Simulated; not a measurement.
## SnHCl3: nudged elastic band

SnHCl3, computed with RKS PBE-D4/def2-SVPD.

It belongs to a series of runs on one base structure; here: band between the two ends. Figures and captions count atoms from 1; the log counts them from 0 in places.

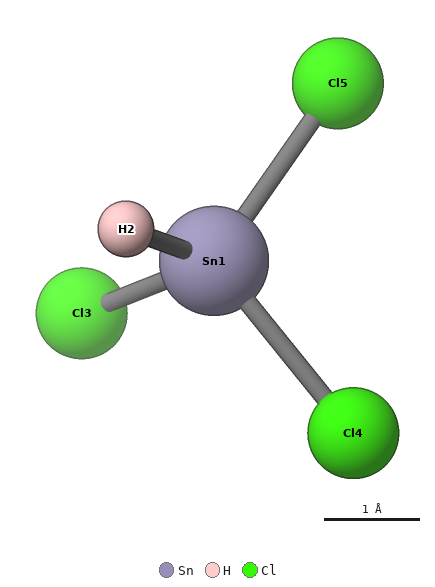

The input geometry (ball-and-stick view, seen at a tilt; atoms are numbered from 1 in the order of the input). Sticks mark near contacts. Bond lengths as drawn: Cl–Sn 2.36 Å and H–Sn 1.71 Å.

**Input**
```yaml
crystal:
  periodic: [false, false, false]
  atoms:
    - { symbol: Sn, position_ang: [0.20843, 0.0, 0.329093] }
    - { symbol: H, position_ang: [-0.037323, 0.0, 2.023343] }
    - { symbol: Cl, position_ang: [2.510552, 0.0, -0.189925] }
    - { symbol: Cl, position_ang: [-0.76018, 1.90794, -0.670156] }
    - { symbol: Cl, position_ang: [-0.76018, -1.90794, -0.670156] }
basis:
  gaussian: { orbitals: def2-SVPD }
hamiltonian:
  xc: pbe
  dispersion: d4
neb:
  order_check: false
  images: 5
  f_tol: 0.05
  max_iterations: 60
  final_atoms:
    - { symbol: Sn, position_ang: [-0.71146265, 0.73053207, 0.97631798] }
    - { symbol: H, position_ang: [1.23106054, -1.02515175, 0.25945912] }
    - { symbol: Cl, position_ang: [2.10370675, -0.07712754, 0.71199405] }
    - { symbol: Cl, position_ang: [-0.8058744, 1.97612923, -1.10481067] }
    - { symbol: Cl, position_ang: [-0.65613124, -1.60438201, -0.02076148] }
  initial_path:
    images:
      - { positions_ang: [[0.20843, 0.0, 0.329093], [-0.037323, 0.0, 2.023343], [2.510552, 0.0, -0.189925], [-0.76018, 1.90794, -0.670156], [-0.76018, -1.90794, -0.670156]] }
      - { positions_ang: [[0.138708, 0.0, 0.21974334], [0.2850893, 0.0, 1.91662323], [2.5106929, 0.0, 0.11027555], [-0.8865956, 1.92749333, -0.71222156], [-0.8865956, -1.92749333, -0.71222156]] }
      - { positions_ang: [[0.068986, 0.0, 0.11039368], [0.60750161, 0.0, 1.80990346], [2.5108338, 0.0, 0.4104761], [-1.0130112, 1.94704667, -0.75428712], [-1.0130112, -1.94704667, -0.75428712]] }
      - { positions_ang: [[-0.00073599, 0.0, 0.00104402], [0.92991391, 0.0, 1.70318369], [2.51097469, 0.0, 0.71067666], [-1.1394268, 1.9666, -0.79635268], [-1.1394268, -1.9666, -0.79635268]] }
      - { positions_ang: [[-0.23764488, 0.24351069, 0.32613534], [1.03029612, -0.34171725, 1.22194216], [2.37521871, -0.02570918, 0.71111579], [-1.02824267, 1.96977641, -0.89917201], [-0.97832828, -1.84586067, -0.53782228]] }
      - { positions_ang: [[-0.47455376, 0.48702138, 0.65122666], [1.13067833, -0.6834345, 0.74070064], [2.23946273, -0.05141836, 0.71155492], [-0.91705854, 1.97295282, -1.00199134], [-0.81722976, -1.72512134, -0.27929188]] }
      - { positions_ang: [[-0.71146265, 0.73053207, 0.97631798], [1.23106054, -1.02515175, 0.25945912], [2.10370675, -0.07712754, 0.71199405], [-0.8058744, 1.97612923, -1.10481067], [-0.65613124, -1.60438201, -0.02076148]] }
```

Launch command:
```bash
dft run input.yaml --threads 4 --pin off --max-ram 5120MiB --backend cpu --events-out ev --progress --plain --runs-dir out
```

**What the program printed**
```
Engine: dft, x86_64-unknown-linux-gnu
Functional definition: PBE
  parameter kappa = 0.804
  parameter beta = 0.06672455060314922
  exchange = pbe_x(kappa = kappa, mu = beta*pi^2/3)
  correlation = pbe_c(beta = beta)
1245 factors; their error is unknown
mean field evaluation 1: about -43390.5067 eV, gradient 2.6e1 eV
mean field evaluation 2: about -43386.6637 eV, gradient 4.6e1 eV
mean field evaluation 4: about -43392.2895 eV, gradient 1.0e0 eV
mean field evaluation 8: about -43392.2664 eV, gradient 7.1e-2 eV
mean field evaluation 16: about -43392.2664 eV, gradient 9.6e-6 eV
mean field -43392.26642835 eV, -1594.6363789072 hartree, gradient 9.6e-6 eV, S^2 0.000000; 0 other end points of the search recorded, 0 dependent functions left out
the calculation of the forces begins
reference -43392.26647776 eV, -1594.6363807232 hartree; 37, 37 occupied and 84, 84 virtual orbitals, 1245 factors
1245 factors; their error is unknown
mean field evaluation 32: about -43392.5952 eV, gradient 3.4e-4 eV
mean field -43392.59517765 eV, -1594.6484602211 hartree, gradient 5.9e-5 eV, S^2 0.000000; 0 other end points of the search recorded, 0 dependent functions left out
[... from here on the field's lines of each further geometry are left out, up to the last ...]
NEB iter   1: max|band force component| = 3.136e0 eV/Å  barrier→ = 1.8655 eV  barrier← = 2.2165 eV  Δτ_max = 0.2000 Å  (240 SCF iters)
NEB iter   2: max|band force component| = 1.905e0 eV/Å  barrier→ = 1.5442 eV  barrier← = 1.8951 eV  Δτ_max = 0.1961 Å  (165 SCF iters)
NEB iter   3: max|band force component| = 1.820e0 eV/Å  barrier→ = 1.3463 eV  barrier← = 1.6973 eV  Δτ_max = 0.1919 Å  (161 SCF iters)
NEB iter   4: max|band force component| = 4.010e0 eV/Å  barrier→ = 1.2917 eV  barrier← = 1.6427 eV  Δτ_max = 0.0989 Å  (164 SCF iters)
NEB iter   5: max|band force component| = 1.306e0 eV/Å  barrier→ = 1.3030 eV  barrier← = 1.6539 eV  Δτ_max = 0.0984 Å  (152 SCF iters)
NEB iter   6: max|band force component| = 8.216e-1 eV/Å  barrier→ = 1.3175 eV  barrier← = 1.6685 eV  Δτ_max = 0.1963 Å  (143 SCF iters)
NEB iter   7: max|band force component| = 6.733e-1 eV/Å  barrier→ = 1.2466 eV  barrier← = 1.5976 eV  Δτ_max = 0.1982 Å  (160 SCF iters)
NEB iter   8: max|band force component| = 1.519e0 eV/Å  barrier→ = 0.9381 eV  barrier← = 1.2890 eV  Δτ_max = 0.1007 Å  (160 SCF iters)
NEB iter   9: max|band force component| = 1.349e0 eV/Å  barrier→ = 0.9389 eV  barrier← = 1.2899 eV  CI = image 2  Δτ_max = 0.1971 Å  (146 SCF iters)
NEB iter  10: max|band force component| = 3.998e-1 eV/Å  barrier→ = 1.3021 eV  barrier← = 1.6531 eV  CI = image 2  Δτ_max = 0.2000 Å  (151 SCF iters)
NEB iter  11: max|band force component| = 3.937e-1 eV/Å  barrier→ = 1.3047 eV  barrier← = 1.6557 eV  CI = image 2  Δτ_max = 0.1679 Å  (153 SCF iters)
NEB iter  12: max|band force component| = 1.886e-1 eV/Å  barrier→ = 1.3071 eV  barrier← = 1.6581 eV  CI = image 2  Δτ_max = 0.2000 Å  (147 SCF iters)
NEB iter  13: max|band force component| = 3.874e-1 eV/Å  barrier→ = 1.3069 eV  barrier← = 1.6579 eV  CI = image 2  Δτ_max = 0.0993 Å  (145 SCF iters)
NEB iter  14: max|band force component| = 1.218e-1 eV/Å  barrier→ = 1.3068 eV  barrier← = 1.6578 eV  CI = image 2  Δτ_max = 0.1019 Å  (144 SCF iters)
NEB iter  15: max|band force component| = 4.057e-1 eV/Å  barrier→ = 1.3068 eV  barrier← = 1.6578 eV  CI = image 2  Δτ_max = 0.0520 Å  (122 SCF iters)
NEB iter  16: max|band force component| = 5.219e-2 eV/Å  barrier→ = 1.3068 eV  barrier← = 1.6578 eV  CI = image 2  Δτ_max = 0.0442 Å  (123 SCF iters)
the calculation of the forces begins
reference -43392.48218402 eV, -1594.6443077818 hartree; 37, 37 occupied and 84, 84 virtual orbitals, 1245 factors
1245 factors; their error is unknown
mean field -43390.96256093 eV, -1594.5884626635 hartree, gradient 1.1e-5 eV, S^2 0.000000; 1 other end points of the search recorded, 0 dependent functions left out
the calculation of the forces begins
reference -43390.96260981 eV, -1594.5884644598 hartree; 37, 37 occupied and 84, 84 virtual orbitals, 1245 factors
NEB iter  17: max|band force component| = 2.757e-2 eV/Å  barrier→ = 1.3068 eV  barrier← = 1.6578 eV  CI = image 2  Δτ_max = 0.0000 Å  (257 SCF iters)
```

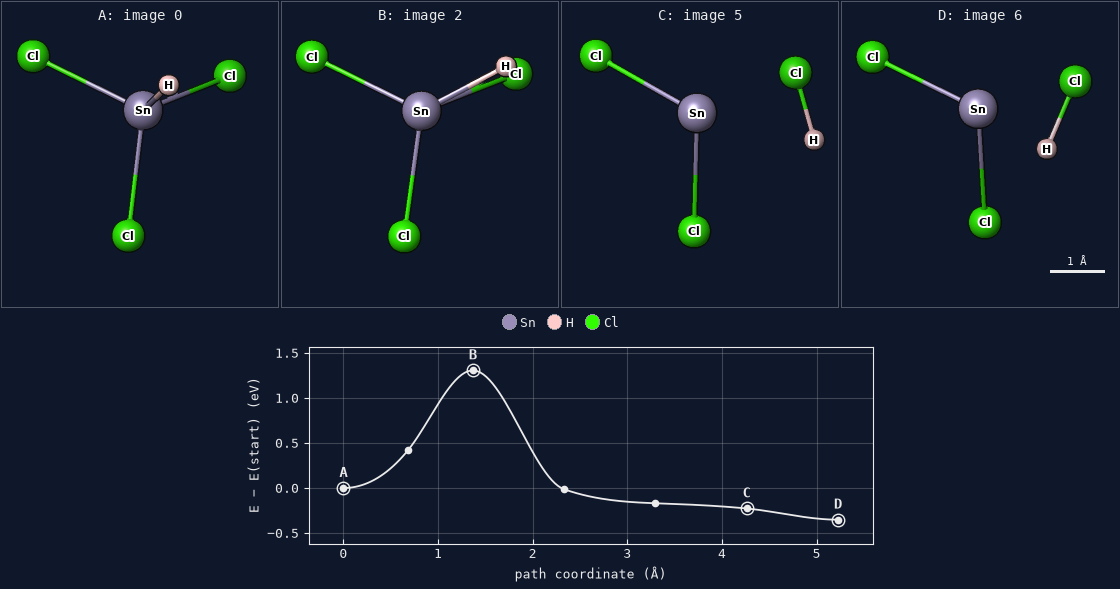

Images of the last band (counted from 0; ball-and-stick, seen at a tilt) above the energy along the path; the line is a cubic interpolation that uses the forces. The highest image is number 2, 1.307 eV above the start and 1.658 eV above the end (the climbing image); the end lies 0.351 eV below the start. The path is 5.22 Å long. The band converged in 17 iterations.

```
Total energy: -43391.13794934 eV, -1594.5949080685 hartree
Atom 0 at    -0.268533     0.004483     0.413148 Å, force     0.000117     0.000272    -0.000169 eV/Å
Atom 1 at     0.924220     0.004652     1.740628 Å, force     0.000065    -0.000071     0.000050 eV/Å
Atom 2 at     2.335563    -0.011644     0.413386 Å, force    -0.000254     0.000122     0.000002 eV/Å
Atom 3 at    -0.903463     1.896542    -0.883065 Å, force     0.000151    -0.000264     0.000144 eV/Å
Atom 4 at    -0.926489    -1.894032    -0.861897 Å, force    -0.000079    -0.000059    -0.000027 eV/Å
Dipole moment:    -0.257145     0.004269     0.482081 e Å
this run last wrote the band of iteration 17 to [file]
```

**The last band as extended XYZ (Å, eV, eV/Å)**
```
5
Properties=species:S:1:pos:R:3:forces:R:3 image=0 energy=-43392.44473
Sn    0.2084    0.0000    0.3291   -0.0210   0.0000   0.0130
H    -0.0373    0.0000    2.0233   -0.0057   0.0000   0.0201
Cl    2.5106    0.0000   -0.1899    0.0136   0.0000  -0.0174
Cl   -0.7602    1.9079   -0.6702    0.0066  -0.0073  -0.0078
Cl   -0.7602   -1.9079   -0.6702    0.0066   0.0073  -0.0078
5
Properties=species:S:1:pos:R:3:forces:R:3 image=1 energy=-43392.02318
Sn    0.0453    0.0003    0.3188    0.6375  -0.0005  -0.1745
H     0.4574    0.0007    1.9687   -0.8893   0.0013   0.4378
Cl    2.4315   -0.0029    0.1472    0.2007  -0.0005  -0.5983
Cl   -0.8842    1.8614   -0.8072    0.0256  -0.0702   0.1676
Cl   -0.8887   -1.8595   -0.8054    0.0254   0.0699   0.1674
5
Properties=species:S:1:pos:R:3:forces:R:3 image=2 energy=-43391.13790
Sn   -0.2685    0.0045    0.4131    0.0001   0.0003  -0.0002
H     0.9242    0.0047    1.7406    0.0001  -0.0001   0.0001
Cl    2.3356   -0.0116    0.4134   -0.0003   0.0001   0.0000
Cl   -0.9035    1.8965   -0.8831    0.0002  -0.0003   0.0001
Cl   -0.9265   -1.8940   -0.8619   -0.0001  -0.0001   0.0000
5
Properties=species:S:1:pos:R:3:forces:R:3 image=3 energy=-43392.45762
Sn   -0.8198    0.0253    0.4984   -0.2564  -0.0014   0.0347
H     1.6617   -0.0231    1.7660    0.3234  -0.0073   0.0094
Cl    2.2329   -0.0441    0.5892   -0.0571   0.0019   0.1225
Cl   -0.9120    1.9163   -1.0245   -0.0053   0.0049  -0.0862
Cl   -1.0014   -1.8745   -1.0068   -0.0045   0.0018  -0.0803
5
Properties=species:S:1:pos:R:3:forces:R:3 image=4 energy=-43392.61317
Sn   -1.0792    0.3242    0.5952   -0.0302  -0.0189  -0.0219
H     2.1734   -0.7240    1.5510    0.0199  -0.0275  -0.0105
Cl    2.0093    0.1510    0.5999   -0.0015   0.0252   0.0125
Cl   -0.7503    1.9685   -1.1799    0.0076  -0.0068  -0.0053
Cl   -1.1919   -1.7197   -0.7441    0.0042   0.0279   0.0252
5
Properties=species:S:1:pos:R:3:forces:R:3 image=5 energy=-43392.67118
Sn   -0.9639    0.6026    0.8018    0.0013   0.0218   0.0059
H     1.8822   -1.1474    0.7384   -0.0473  -0.0313  -0.0629
Cl    2.1044    0.1379    0.7191    0.0048   0.0194   0.0480
Cl   -0.7986    2.0174   -1.1749   -0.0051  -0.0027  -0.0150
Cl   -1.0629   -1.6106   -0.2622    0.0463  -0.0072   0.0240
5
Properties=species:S:1:pos:R:3:forces:R:3 image=6 energy=-43392.79572
Sn   -0.7115    0.7305    0.9763    0.0139  -0.0032  -0.0076
H     1.2311   -1.0252    0.2595   -0.0076  -0.0198  -0.0069
Cl    2.1037   -0.0771    0.7120   -0.0007   0.0258   0.0081
Cl   -0.8059    1.9761   -1.1048    0.0021  -0.0028   0.0064
Cl   -0.6561   -1.6044   -0.0208   -0.0077   0.0000   0.0001
```

**Results in brief**

```tsv
quantity	value
outcome	converged
highest image above the start	1.307 eV
highest image above the end	1.658 eV
hardware	4 threads of Intel Xeon (Sapphire Rapids), 32 GiB of memory available, shared host
wall time	77 s (CPU time 4.5 min)
peak memory	0.21 GiB
```

**Notes**

Whether the highest image is a saddle point, and of what order, was not checked.
